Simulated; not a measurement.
# The Mo2COS MXene monolayer between two gates

Aim: charge, voltage and capacitance of the Mo2COS MXene monolayer in a field-effect set-up.

Program: an electronic-structure code. Level of theory: plane-wave DFT, PBE-D3(BJ), built-in PAW. Results are calculated unless marked as measured.

## 1. Starting point

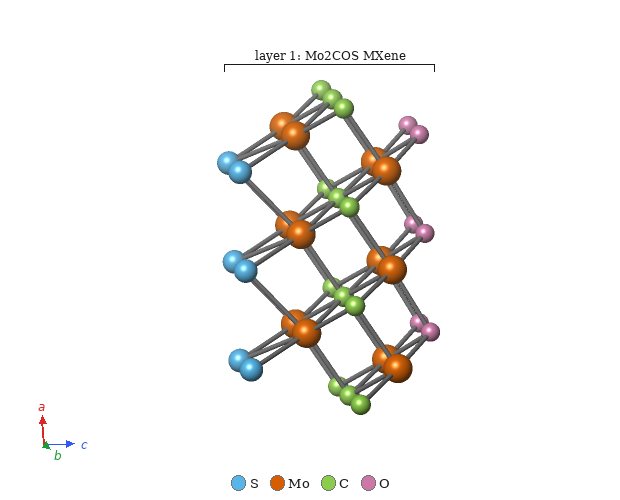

The cell as given, from the side, with the c axis across the page (sulfur blue, molybdenum orange, carbon green, oxygen pink). 3×2×1 cells are drawn. Some periodic images of atoms are drawn too.

The cell holds 5 atoms: 1 S, 2 Mo, 1 C and 1 O. Its edges and angles: a = 3.025 Å, b = 3.025 Å, c = 41.351 Å, α = 90.0°, β = 90.0°, γ = 120.0°. Vacuum lies along c.

## 2. Relaxation

The starting cell is a guess, so the in-plane lattice and the atoms are relaxed first, with the slab cut off from its images along the normal.

File input.yaml:

```yaml
crystal:
  lattice:
    - [3.024736, 0.0, 0.0]
    - [-1.512368, 2.6194982157, 0.0]
    - [0.0, 0.0, 41.3513579405]
  atoms:
    - { symbol: S, position: [0.3333333333, 0.6666666667, 0.4377123486] }
    - { symbol: Mo, position: [0.6666666667, 0.3333333333, 0.4787837456] }
    - { symbol: C, position: [0.0, 0.0, 0.5076456815] }
    - { symbol: Mo, position: [0.3333333333, 0.6666666667, 0.5365076173] }
    - { symbol: O, position: [0.6666666667, 0.3333333333, 0.5622876514] }
  periodic: [true, true, false]
kpoints:
  mp_grid: { grid: [12, 12, 1] }
hamiltonian:
  xc: pbe
  dispersion: d3bj
scf:
  occupations: { method: fermi_dirac, width: 0.05 }
  convergence: { dr2_threshold: 1.0e-09 }
relax:
  f_tol: 0.004
  max_steps: 90
  cell: {}
output:
  write_potential: true
  write_density: true
  volumetric_format: npy
```

Started as:

```console
dft run input.yaml --threads 4 --pin off --max-ram 12288MiB --backend cpu --events-out ev --progress --plain --runs-dir out
```

Numbers of over 12 decimals in the logs are rounded to 6 here.

What it wrote:

```text
Warning: relax.cell: scf.convergence.dr2_threshold = 1e-9 eV is looser than the 2.17804519936e-10 eV advised for a relaxation that steers and ends on the stress (1e-10 eV for each atom of the cell: 5, times the square of relax.cell.stress_2d_tol = 0.05 N/m over 15.2 Å (the atoms' height at the walk's start and 5 Å past either face), 3.300e-2 GPa, over a crystal's default 0.05). What an SCF threshold leaves in a stress goes as its square root, and in the free energy as the threshold itself, and one threshold admits the most on a small cell: [figures from the program's tests cut] Set scf.convergence.dr2_threshold to 2.17804519936e-10 eV or tighter. [rest of the remark cut]
Engine: dft, x86_64-unknown-linux-gnu
Pseudopotentials: kind: paw
Pseudopotential: S, paw, valence charge 6, recommended cutoff 420 eV (normal), S.paw
Pseudopotential: Mo, paw, valence charge 14, recommended cutoff 420 eV (normal), Mo.paw
Pseudopotential: C, paw, valence charge 4, recommended cutoff 420 eV (normal), C.paw
Pseudopotential: O, paw, valence charge 6, recommended cutoff 420 eV (normal), O.paw
Functional definition: PBE
  parameter kappa = 0.804
  parameter beta = 0.066725
  exchange = pbe_x(kappa = kappa, mu = beta*pi^2/3)
  correlation = pbe_c(beta = beta)
Crystal: 5 atoms, lattice volume = 327.639 Å³
Basis set: ecut = 420 eV, 6343 PW (Γ), exchange–correlation on 48×48×576 points (8 copies of the dense FFT grid, shifted against one another)
Bands: 27, of which v1, the nominal top of the filled ones, is band 22 counted from 1 (21 counted from 0)
Symmetry: 6 space group operations
Space group: P3m1 (ITA 156), of the structure as read, at distance tolerance 6.9e-5 Å
k-points: 19 of 144 (time reversal used)
Non-local potential: S, projectors of the file, l = 0: 2, l = 1: 2, l = 2: 2
Non-local potential: Mo, projectors of the file, l = 0: 3, l = 1: 2, l = 2: 2, l = 3: 1
Non-local potential: C, projectors of the file, l = 0: 2, l = 1: 2, l = 2: 1
Non-local potential: O, projectors of the file, l = 0: 2, l = 1: 2, l = 2: 1
PAW form: soft (Blöchl's): semilocal exchange-correlation on the pseudo side does not see the compensation charge
PAW one-centre angular grid: S, 110 points (default); XC on 64 Gauss nodes
PAW one-centre angular grid: Mo, 590 points (default); XC on 64 Gauss nodes
PAW one-centre angular grid: C, 110 points (default); XC on 64 Gauss nodes
PAW one-centre angular grid: O, 110 points (default); XC on 64 Gauss nodes
Initial density: superposition of atomic densities (neutral atoms: chi_scale 0, normalization atom), corrected by the library's trained network
Initial wavefunctions: pseudopotential atomic-orbital guess
Functional: x = pbe(κ = 0.804, μ = 0.219515), c = pbe(β = 0.066725)
SCF iter   1: F=—  HF=-11634.393784 eV  |F-HF|=—  |Δ(HF+E_count)|=         —  Δρ=5.25e-3  dr2=8.65e-1  ethr=1.77e-3  ⟨swp⟩=15.5  Hψ=4324  notcnv=0
preconditioner: auto → LDOS  [metal: Δε(μ)=0.018 eV  Ē_g=8.169 eV  σ=0.050 eV  W_gap=0.09  n_scr=24 (ndim 8)  ℏωp=10.9 eV  f_vac=0.793  D(μ)=3.88/eV (n_scr^D=18)  β→1.0]
SCF iter   2: F=—  HF=-11634.366556 eV  |F-HF|=—  |Δ(HF+E_count)|=   2.72e-2  Δρ=1.96e-3  dr2=1.96e-2  ethr=1.77e-3  ⟨swp⟩=2.0  Hψ=717  notcnv=0
SCF iter   3: F=—  HF=-11634.366683 eV  |F-HF|=—  |Δ(HF+E_count)|=   1.27e-4  Δρ=6.77e-4  dr2=8.04e-3  ethr=4.46e-5  ⟨swp⟩=3.8  Hψ=1401  notcnv=0
SCF iter   4: F=—  HF=-11634.366684 eV  |F-HF|=—  |Δ(HF+E_count)|=   1.12e-6  Δρ=3.57e-4  dr2=1.42e-3  ethr=1.83e-5  ⟨swp⟩=3.3  Hψ=925  notcnv=0
SCF iter   5: F=—  HF=-11634.366624 eV  |F-HF|=—  |Δ(HF+E_count)|=   6.02e-5  Δρ=1.20e-4  dr2=2.53e-4  ethr=3.23e-6  ⟨swp⟩=3.2  Hψ=963  notcnv=0
SCF iter   6: F=—  HF=-11634.366643 eV  |F-HF|=—  |Δ(HF+E_count)|=   1.94e-5  Δρ=2.93e-5  dr2=1.55e-5  ethr=5.75e-7  ⟨swp⟩=2.2  Hψ=758  notcnv=0
SCF iter   7: F=—  HF=-11634.366667 eV  |F-HF|=—  |Δ(HF+E_count)|=   2.38e-5  Δρ=1.10e-5  dr2=5.31e-7  ethr=3.52e-8  ⟨swp⟩=3.1  Hψ=1111  notcnv=0
SCF iter   8: F=—  HF=-11634.366852 eV  |F-HF|=—  |Δ(HF+E_count)|=   1.85e-4  Δρ=3.63e-6  dr2=9.58e-8  ethr=1.21e-9  ⟨swp⟩=3.8  Hψ=1326  notcnv=0
SCF iter   9: F=—  HF=-11634.366853 eV  |F-HF|=—  |Δ(HF+E_count)|=   1.66e-7  Δρ=1.05e-6  dr2=1.36e-8  ethr=2.18e-10  ⟨swp⟩=2.9  Hψ=1041  notcnv=0
SCF iter  10: F=-11634.366853 eV  HF=-11634.366853 eV  |F-HF|=3.21e-8  |Δ(HF+E_count)|=   4.93e-8  Δρ=2.92e-7  dr2=3.44e-10  ethr=2.27e-12  ⟨swp⟩=12.4  Hψ=5601  notcnv=0
SCF 1 converged in 10 iterations: F = -11634.366853 eV  dr2 = 3.44e-10
  greatest PAW one-centre occupation: 0.998 electrons in one spin orbital (limit 2), on the Mo atom at site 1 (counted from 0), in its partial waves of l = 0
relax step   1: F+E_penalty+E_count = -11634.36685272 eV  Δ(F+E_penalty+E_count) = +0.000e0 eV  max|allowed force component| = 1.039e0 eV/Å  Δτ_max = 0.0000 Å  P = +9.137 N/m  Ω = 327.639 Å³  fix = [c, alpha, beta]  reactions: c +0.000 N/m  (10 SCF iters, accepted)
Crystal: 5 atoms, lattice volume = 344.896 Å³
Basis set: ecut = 420 eV, 6691 PW (Γ), exchange–correlation on 48×48×576 points (8 copies of the dense FFT grid, shifted against one another)
Initial density: handed on by an earlier stage of this run
Initial wavefunctions: those handed on with the density
iter 1 solved again at ethr=1.86e-4 eV; its pass at ethr=3.10e-3 eV (dr2=8.16e-2 eV) is discarded
SCF iter   1: F=—  HF=-11634.549847 eV  |F-HF|=—  |Δ(HF+E_count)|=         —  Δρ=4.36e-3  dr2=8.21e-2  ethr=1.86e-4  ⟨swp⟩=2.9  Hψ=5152  notcnv=0
preconditioner: auto → LDOS  [metal: Δε(μ)=0.064 eV  Ē_g=7.867 eV  σ=0.050 eV  W_gap=0.29  n_scr=24 (ndim 8)  ℏωp=10.6 eV  f_vac=0.798  D(μ)=2.57/eV (n_scr^D=14)  β→1.0]
SCF iter   2: F=—  HF=-11634.545373 eV  |F-HF|=—  |Δ(HF+E_count)|=   4.47e-3  Δρ=2.72e-3  dr2=3.43e-2  ethr=1.86e-4  ⟨swp⟩=4.1  Hψ=1331  notcnv=0
SCF iter   3: F=—  HF=-11634.538435 eV  |F-HF|=—  |Δ(HF+E_count)|=   6.94e-3  Δρ=3.97e-4  dr2=8.61e-4  ethr=7.80e-5  ⟨swp⟩=3.1  Hψ=1133  notcnv=0
SCF iter   4: F=—  HF=-11634.538447 eV  |F-HF|=—  |Δ(HF+E_count)|=   1.12e-5  Δρ=9.62e-5  dr2=2.30e-5  ethr=1.96e-6  ⟨swp⟩=3.4  Hψ=1187  notcnv=0
SCF iter   5: F=—  HF=-11634.538439 eV  |F-HF|=—  |Δ(HF+E_count)|=   7.76e-6  Δρ=2.14e-5  dr2=2.15e-6  ethr=5.23e-8  ⟨swp⟩=3.3  Hψ=1255  notcnv=0
SCF iter   6: F=—  HF=-11634.538630 eV  |F-HF|=—  |Δ(HF+E_count)|=   1.91e-4  Δρ=5.63e-6  dr2=1.21e-7  ethr=4.89e-9  ⟨swp⟩=3.4  Hψ=1142  notcnv=0
SCF iter   7: F=—  HF=-11634.538631 eV  |F-HF|=—  |Δ(HF+E_count)|=   6.67e-7  Δρ=1.37e-6  dr2=3.50e-9  ethr=2.75e-10  ⟨swp⟩=3.4  Hψ=1229  notcnv=0
[...]
relax step   4: F+E_penalty+E_count = -11634.58551072 eV  Δ(F+E_penalty+E_count) = -4.688e-2 eV  max|allowed force component| = 2.037e-1 eV/Å  Δτ_max = 0.0460 Å  P = -0.362 N/m  Ω = 351.512 Å³  energy of the carried Pulay correction = -8.088e-3 eV  fix = [c, alpha, beta]  reactions: c -0.000 N/m  (9 SCF iters, accepted)
relax step   5: F+E_penalty+E_count = -11634.58683337 eV  Δ(F+E_penalty+E_count) = -1.323e-3 eV  max|allowed force component| = 5.333e-2 eV/Å  Δτ_max = 0.0195 Å  P = -0.246 N/m  Ω = 352.947 Å³  energy of the carried Pulay correction = -8.556e-3 eV  fix = [c, alpha, beta]  reactions: c -0.000 N/m  (7 SCF iters, accepted)
relax step   6: F+E_penalty+E_count = -11634.58722723 eV  Δ(F+E_penalty+E_count) = -3.939e-4 eV  max|allowed force component| = 1.868e-2 eV/Å  Δτ_max = 0.0035 Å  P = -0.163 N/m  Ω = 352.668 Å³  energy of the carried Pulay correction = -8.465e-3 eV  fix = [c, alpha, beta]  reactions: c -0.000 N/m  (6 SCF iters, accepted)
relax step   7: F+E_penalty+E_count = -11634.58748937 eV  Δ(F+E_penalty+E_count) = -2.621e-4 eV  max|allowed force component| = 1.486e-2 eV/Å  Δτ_max = 0.0034 Å  P = -0.053 N/m  Ω = 352.195 Å³  energy of the carried Pulay correction = -8.311e-3 eV  fix = [c, alpha, beta]  reactions: c -0.000 N/m  (6 SCF iters, accepted)
relax step   8: F+E_penalty+E_count = -11634.58753121 eV  Δ(F+E_penalty+E_count) = -4.184e-5 eV  max|allowed force component| = 4.507e-3 eV/Å  Δτ_max = 0.0006 Å  P = +0.018 N/m  Ω = 352.092 Å³  energy of the carried Pulay correction = -8.277e-3 eV  fix = [c, alpha, beta]  reactions: c +0.000 N/m  (5 SCF iters, accepted)
relax step   9: F+E_penalty+E_count = -11634.58752511 eV  Δ(F+E_penalty+E_count) = +6.101e-6 eV  max|allowed force component| = 1.261e-4 eV/Å  Δτ_max = 0.0002 Å  P = +0.001 N/m  Ω = 352.113 Å³  energy of the carried Pulay correction = -8.284e-3 eV  fix = [c, alpha, beta]  reactions: c +0.000 N/m  (5 SCF iters, accepted)
relax step  10: F+E_penalty+E_count = -11634.60030327 eV  Δ(F+E_penalty+E_count) = -1.278e-2 eV  max|allowed force component| = 1.189e-3 eV/Å  Δτ_max = 0.0000 Å  P = +0.266 N/m  Ω = 352.113 Å³  fix = [c, alpha, beta]  reactions: c +0.000 N/m  stress off target by 2.66e-1 N/m on what of the cell is left free  SCF on the basis re-selected at this cell (its energy is not comparable with the rows above)  (6 SCF iters)
relax step  11: F+E_penalty+E_count = -11634.60022816 eV  Δ(F+E_penalty+E_count) = +7.511e-5 eV  max|allowed force component| = 4.799e-4 eV/Å  Δτ_max = 0.0023 Å  P = +0.015 N/m  Ω = 352.734 Å³  energy of the carried Pulay correction = -2.071e-4 eV  fix = [c, alpha, beta]  reactions: c +0.000 N/m  (6 SCF iters, accepted)
iter 1 solved again at ethr=1.73e-7 eV; its pass at ethr=3.10e-3 eV (dr2=7.62e-5 eV) is discarded
SCF iter   1: F=—  HF=-11634.600097 eV  |F-HF|=—  |Δ(HF+E_count)|=         —  Δρ=1.78e-5  dr2=3.54e-8  ethr=1.73e-7  ⟨swp⟩=7.3  Hψ=7148  notcnv=0
eigensolver tolerance schedule: the retry pair's looser diagonalisation over-reported the residual by 2151.20 of it (diagonalisation noise at 0.14 of the residual, at the tolerance the schedule requests for it); recorded, not acted on — ethr = c·dr2/N_el stays at c = 1.0e-1
preconditioner: auto → LDOS  [metal: Δε(μ)=0.069 eV  Ē_g=7.811 eV  σ=0.050 eV  W_gap=0.31  n_scr=24 (ndim 8)  ℏωp=10.5 eV  f_vac=0.799  D(μ)=2.36/eV (n_scr^D=14)  β→1.0]
SCF iter   2: F=—  HF=-11634.600451 eV  |F-HF|=—  |Δ(HF+E_count)|=   3.53e-4  Δρ=1.77e-6  dr2=8.01e-9  ethr=8.04e-11  ⟨swp⟩=6.1  Hψ=2206  notcnv=0
SCF iter   3: F=—  HF=-11634.600450 eV  |F-HF|=—  |Δ(HF+E_count)|=   6.95e-7  Δρ=7.12e-7  dr2=1.89e-9  ethr=1.82e-11  ⟨swp⟩=3.4  Hψ=1115  notcnv=0
SCF iter   4: F=-11634.600451 eV  HF=-11634.600451 eV  |F-HF|=4.67e-8  |Δ(HF+E_count)|=   6.65e-7  Δρ=1.31e-7  dr2=5.11e-11  ethr=2.27e-12  ⟨swp⟩=17.7  Hψ=5155  notcnv=0
SCF 12 converged in 4 iterations: F = -11634.600451 eV  dr2 = 5.11e-11
relax step  12: F+E_penalty+E_count = -11634.60045055 eV  Δ(F+E_penalty+E_count) = -2.224e-4 eV  max|allowed force component| = 4.905e-4 eV/Å  Δτ_max = 0.0000 Å  P = +0.017 N/m  Ω = 352.734 Å³  fix = [c, alpha, beta]  reactions: c +0.000 N/m  stress off target by 1.65e-2 N/m on what of the cell is left free  SCF on the basis re-selected at this cell (its energy is not comparable with the rows above)  (4 SCF iters)
basis re-selected at this cell: Δ(F+E_penalty+E_count) = -2.224e-4 eV, ΔP = +0.001 N/m vs the last step (what re-selecting the basis moved, of the pressure what is left beyond the Pulay correction that the steps carried, after the strain that the cell walked since its last selection, with what the two solves' SCF thresholds leave and, on support functions, any second-order correction that the steps lacked; it is no m [...]
WARN: The input density's exchange-correlation potential varies sharply where the density is thin. Do not read a vacuum level from v_tot or v_xc, or from such a field of the output density. On a cell that repeats whose density bears no net charge and no dipole along the vacuum's axis use v_es (v_loc + v_h of the components); under efield.dipole_correction with no amplitude use v_es + v_field, which holds any external [...]
SCF converged after 4 iterations
Free energy (F): -11634.600451 eV
Harris-Foulkes:  -11634.600451 eV  (|F-HF|=4.67e-8)
Internal energy: -11634.581240 eV  (E = F + TS)
E sigma→0 (E₀):  -11634.590845 eV
Entropy (-TS):   -0.019210 eV (-3.842 meV/atom)
Fermi energy:    -5.705780 eV
--- Per-component energies (eV) ---
  E_band       = -1116.846278
  E_kinetic    = 1254.138123
  E_local      = -175935.032417  (includes V_loc(G=0)·N_el)
  E_nonlocal   = 386.626123
  E_hartree    = 87105.329549
  E_xc         = -587.005513
  E_vxc        = -700.657980  (∫ρ·V_xc dr)
  E_paw        = -7258.241102  (= ΣΔE_a)
  E_vpaw       = -332.581900  (= ΣTr[D̂ρ^β])
  E_aug_tail   = 0.002461  (compensation charges beyond the density's cutoff)
  E_ewald      = 83401.127401
  E_disp       = -1.525865  (pairwise vdW)
  E_smearing   = -0.019210  (= −TS)
  E_closure    = 0.000000  (closes the sum)
  Σ components = -11634.600451   (vs F -11634.600451, Δ=0.00e0)
--- Forces (eV/Å), atoms counted from 1 ---
  atom   1  S     -0.00000000     0.00000000     0.00048977
  atom   2  Mo     0.00000000    -0.00000000    -0.00038145
  atom   3  C      0.00000000     0.00000000    -0.00011734
  atom   4  Mo     0.00000000     0.00000000     0.00018940
  atom   5  O      0.00000000    -0.00000000    -0.00018378
  max |Σ_I F_I| component: 3.40e-6 eV/Å
--- 2D stress c σ (N/m, compression-positive) ---
        0.016523       0.000000      -0.000000
        0.000000       0.016523       0.000000
       -0.000000       0.000000       0.000000
  P = ½ c Tr σ = 0.0165 N/m
--- Band table (eV; the first three rows and the last of 19) ---
  k-point 0: bands = [... 18 lower, -8.0796, -8.0796, -6.5973, -6.5299, -6.5299, -5.4030, -5.4030, -4.1006, ... 1 higher]
  k-point 1: bands = [... 18 lower, -8.2137, -8.1186, -7.1370, -6.4083, -6.1006, -5.3092, -5.2696, -3.9303, ... 1 higher]
  k-point 2: bands = [... 18 lower, -8.2920, -8.0422, -7.6733, -6.3437, -5.7817, -5.1705, -4.7953, -4.1359, ... 1 higher]
  k-point 18: bands = [... 18 lower, -9.7438, -9.7214, -6.3936, -6.3060, -5.8473, -4.6491, -4.0859, -3.8688, ... 1 higher]
  the weakly bound empty levels are not read free of the cell's end (no_gap_told)
--- Relaxed structure (10 steps of the walk, 9 accepted, 2 SCFs on fresh bases) ---
  F+E_penalty+E_count = -11634.60045055 eV   max|allowed force component| = 4.905e-4 eV/Å   (the final SCF, on the basis selected at the relaxed cell)
  cell:  # Å, volume = 352.7339 Å³
    - [3.138437, 0, 0]
    - [-1.569218, 2.717966, 0]
    - [0, 0, 41.3513579405]
  atoms:
    - { symbol: S, position: [0.333333, 0.666667, 0.440501] }
    - { symbol: Mo, position: [0.666667, 0.333333, 0.480669] }
    - { symbol: C, position: [0, 0, 0.507464] }
    - { symbol: Mo, position: [0.333333, 0.666667, 0.533919] }
    - { symbol: O, position: [0.666667, 0.333333, 0.560385] }
```

It took 70 s on 4 threads of Intel Xeon Platinum 8259CL at 2.50GHz (Skylake/Cascade Lake), shared host; peak memory 0.81 GiB.

This run has no spin polarisation, although Mo can carry a moment.

The steps of the relaxation:

```csv
step,energy less that of the first step (eV),largest force component (eV/Å),volume (Å³)
1,0.0000,1.0385,327.64
2,-0.1718,1.0794,344.90
3,-0.0489,1.1149,370.61
4,-0.2187,0.2037,351.51
5,-0.2200,0.0533,352.95
6,-0.2204,0.0187,352.67
7,-0.2206,0.0149,352.19
8,-0.2207,0.0045,352.09
9,-0.2207,0.0001,352.11
10*,-0.2334,0.0012,352.11
11,-0.2334,0.0005,352.73
12*,-0.2336,0.0005,352.73
```

Relaxation steps marked * repeat the geometry before them on a plane-wave basis chosen anew for their cell, so energy and pressure can jump there. Relaxation step 3 was tried and not accepted.

Forces are held to the 6 operations that the run works with; a distortion that breaks them can't arise in this run.

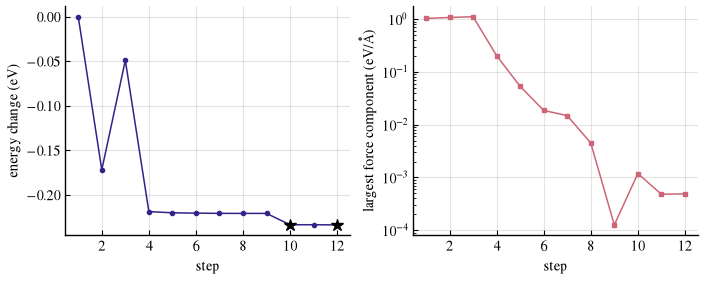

Energy and largest force along the relaxation. Stars mark steps on a basis chosen anew.

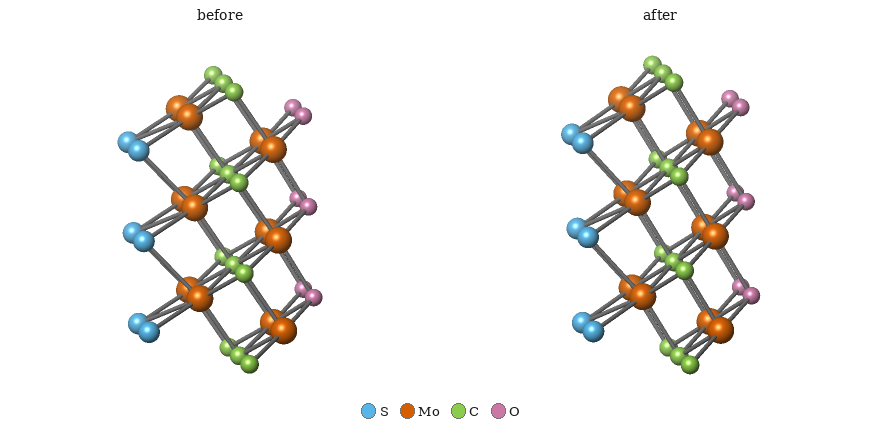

The structure before and after the relaxation, drawn at the same scale.

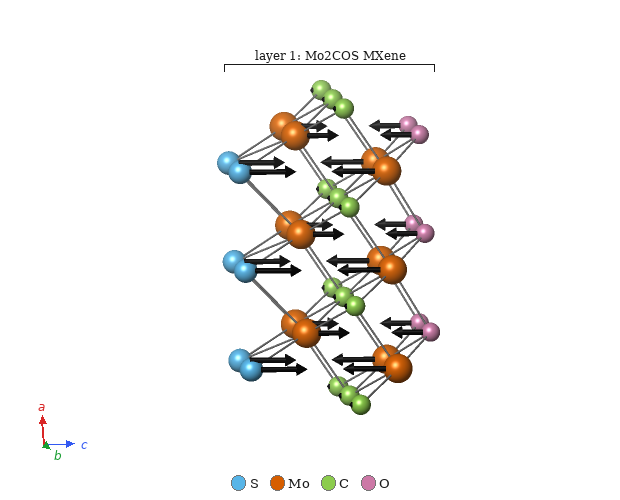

Displacements in the relaxation, exaggerated, measured against the changing cell; the longest in the cell stands for 0.12 Å. 3×2×1 cells are drawn. Some periodic images of atoms are drawn too.

| cell as run | before | after | change |
| --- | --- | --- | --- |
| a (Å) | 3.025 | 3.138 | +3.8 % |
| b (Å) | 3.025 | 3.138 | +3.8 % |

The atoms that moved most (Å, along periodic axes as changes of fractional coordinates times the final cell, across vacuum about the mean position):

```
atom     dx     dy      dz  length
  S1  0.000  0.000   0.115   0.115
 Mo4  0.000  0.000  -0.107   0.107
  O5  0.000  0.000  -0.079   0.079
 Mo2  0.000  0.000   0.078   0.078
  C3  0.000  0.000  -0.008   0.008
```

Final coordinates:

```xyz
5
Lattice="3.1384 0.0000 0.0000 -1.5692 2.7180 0.0000 0.0000 0.0000 41.3514" Properties=species:S:1:pos:R:3
S     0.0000    1.8120   18.2153
Mo    1.5692    0.9060   19.8763
C     0.0000    0.0000   20.9843
Mo    0.0000    1.8120   22.0783
O     1.5692    0.9060   23.1727
```

This step gave:

| Quantity | Value |
| --- | --- |
| energy at zero smearing | -11634.5908 eV |

The lattice constant a goes from 3.025 to 3.138 Å.

[end of part 1 of 4]

[Logs are printed without paths, hosts, clocks, repeated set-up lines and the standing remarks that a program may print on its own settings, such as how far it seeks lower states.]

[Hosts, paths, dates, database ids (printed as entryN), source tags and the programs' standing remarks are cut or masked in the printed files.]

[Maps of the electrostatic potential energy from the program leave out the sawtooth potential of an applied field or a dipole correction, so their vacuum need not be flat; planar profiles and work functions include it.]
